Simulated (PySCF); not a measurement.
## Run report: C₈H₁₂, excited-state calculation

The run: excited-state calculation of C₈H₁₂, SMILES C1=C(C2CC2)CCC1. Method and program: TDDFT PBE0/def2-SVPD, vertical, gas phase, core orbitals frozen in the response (PySCF 2.14.0).

The geometry comes from this level: GFN2-xTB.

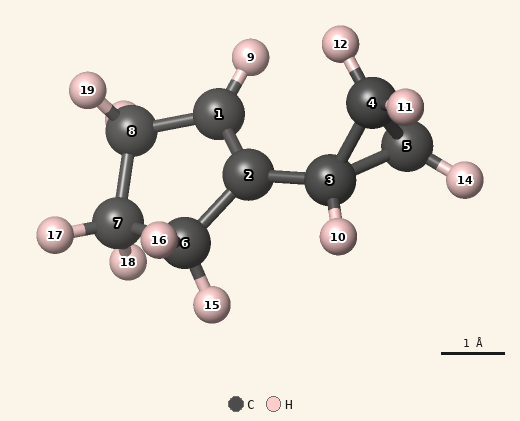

*The input geometry (ball-and-stick view, seen at a tilt; atoms are numbered from 1 in the order of the input).*

Input file:
```
{"job": {"kind": "uv", "xc": "PBE0", "basis": "def2-SVPD", "nstates": 6, "ntriplets": 2}, "charge": 0, "multiplicity": 1}
C     -0.718257     0.445056    -0.909280
C      0.042841    -0.069615     0.049917
C      1.502211     0.023784     0.215579
C      2.239913     1.272638    -0.194876
C      2.408959     0.020780    -0.988396
C     -0.793951    -0.799682     1.069853
C     -2.171474    -0.915946     0.400530
C     -2.174076     0.154176    -0.703346
H     -0.383235     1.033700    -1.745854
H      1.872395    -0.485327     1.097779
H      3.057837     1.607660     0.424947
H      1.659210     2.074399    -0.624203
H      1.942697    -0.033643    -1.959864
H      3.344561    -0.513907    -0.920910
H     -0.372037    -1.773953     1.321632
H     -0.843947    -0.211232     1.990822
H     -2.987140    -0.780458     1.108914
H     -2.276883    -1.904085    -0.049004
H     -2.695142     1.061115    -0.380602
H     -2.659629    -0.194780    -1.616371
```

The first line tells a small driver script what to run in PySCF; the rest is the geometry in Å.

Machine: 1 CPU thread, shared host.

Launched with:
```bash
OMP_NUM_THREADS=1 python <driver script> task.json out
```

What the program printed:
```
coarse grid: 16128 points
cycle   1  E = -311.3470482458  dE =  1.122e+00  |g| = 4.097e-01  |ddm| = 1.027e+01
cycle   2  E = -311.3378070895  dE =  9.241e-03  |g| = 4.669e-01  |ddm| = 2.365e+00
cycle   3  E = -311.3968038720  dE = -5.900e-02  |g| = 3.197e-02  |ddm| = 1.228e+00
cycle   4  E = -311.3969885643  dE = -1.847e-04  |g| = 1.577e-02  |ddm| = 1.805e-01
cycle   5  E = -311.3970420302  dE = -5.347e-05  |g| = 6.697e-03  |ddm| = 6.741e-02
cycle   6  E = -311.3970531509  dE = -1.112e-05  |g| = 1.696e-03  |ddm| = 1.726e-02
cycle   7  E = -311.3970538423  dE = -6.914e-07  |g| = 3.303e-04  |ddm| = 4.287e-03
final grid: 154128 points
cycle   8  E = -311.4464420758  dE = -5.487e-05  |g| = 8.986e-03  |ddm| = 2.790e-01
cycle   9  E = -311.4464348585  dE =  7.217e-06  |g| = 1.049e-02  |ddm| = 5.044e-02
cycle  10  E = -311.4464641671  dE = -2.931e-05  |g| = 4.964e-04  |ddm| = 2.594e-02
cycle  11  E = -311.4464642032  dE = -3.607e-08  |g| = 3.121e-04  |ddm| = 2.606e-03
cycle  12  E = -311.4464642260  dE = -2.281e-08  |g| = 8.080e-05  |ddm| = 8.919e-04
cycle  13  E = -311.4464642275  dE = -1.469e-09  |g| = 2.993e-05  |ddm| = 3.170e-04
cycle  14  E = -311.4464642277  dE = -2.361e-10  |g| = 2.447e-06  |ddm| = 8.021e-05
```

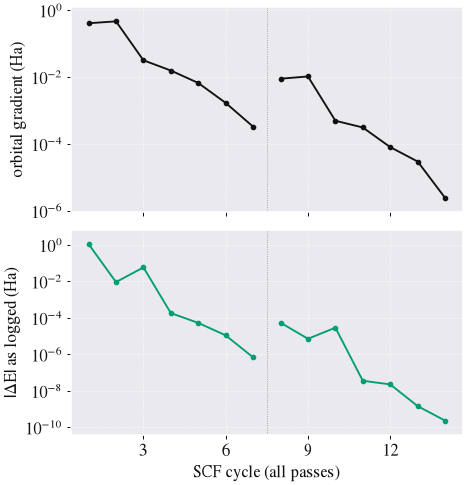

*Convergence of the self-consistent field: orbital gradient and size of the energy change against the SCF cycle. The dotted line marks the change from a coarse to the final integration grid.*

The first 7 cycles use a coarse grid, the final grid takes over at cycle 8, and the field converges after 14 cycles in all.

```
converged SCF energy = -311.4464642277

Static polarisability (au): isotropic 89.178, principal 73.443 87.128 106.963

Singlet excitations
state   eV       nm        f      main configurations
  1   6.0340    205.5   0.00275   H->L+1 0.96
  2   6.2671    197.8   0.24869   H->L 0.96
  3   6.4919    191.0   0.00039   H->L+2 0.68, H->L+3 0.29
  4   6.5648    188.9   0.01588   H->L+3 0.69, H->L+2 0.29
  5   6.7872    182.7   0.05643   H->L+4 0.98
  6   7.2032    172.1   0.00395   H->L+5 0.67, H->L+6 0.32

Triplet excitations (Tamm-Dancoff, eV): 4.0213 5.9432
```

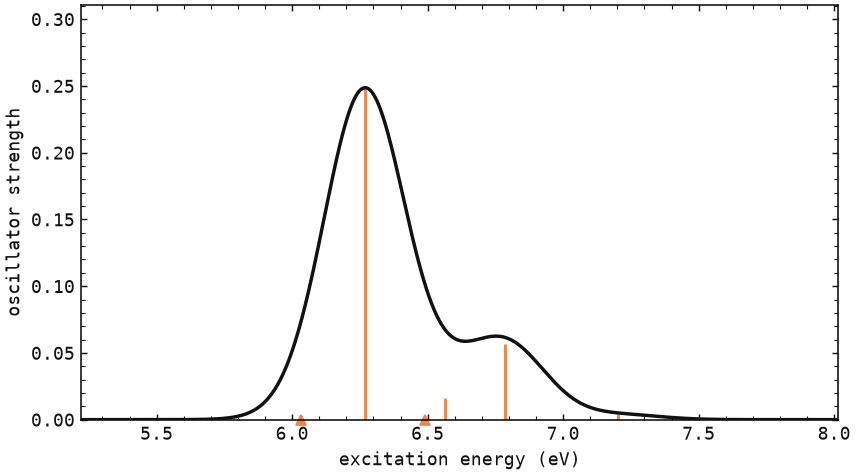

*Computed excitations as sticks (degenerate states added up, dark ones marked on the axis), with a Gaussian envelope of 0.35 eV full width at half maximum, scaled to the tallest.*

Of the 6 states the lowest lies at 6.03 eV (f = 0.003); the strongest line is at 6.27 eV, or 198 nm (f = 0.249).

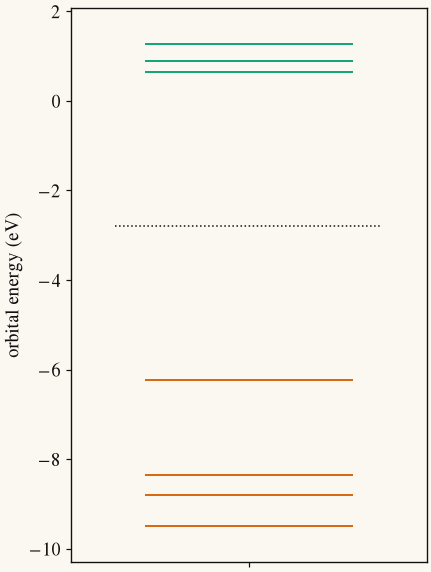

*Orbital energies near the frontier; the dotted line parts filled from empty levels, and levels within 0.02 eV of each other stand side by side.*

Highest filled −6.24 eV, lowest empty 0.64 eV, 6.88 eV apart.

Key numbers:

- outcome: converged
- total energy: −311.446464 hartree
- HOMO: −6.24 eV
- LUMO: 0.64 eV
- dipole moment: 0.38 D
- mean polarisability: 89.18 a.u.
- lowest singlet excitation: 6.03 eV
- wall time: 55 s
- peak memory: 1 GiB

Hardware: one thread of Arm Neoverse V1. The machine was shared with other jobs.
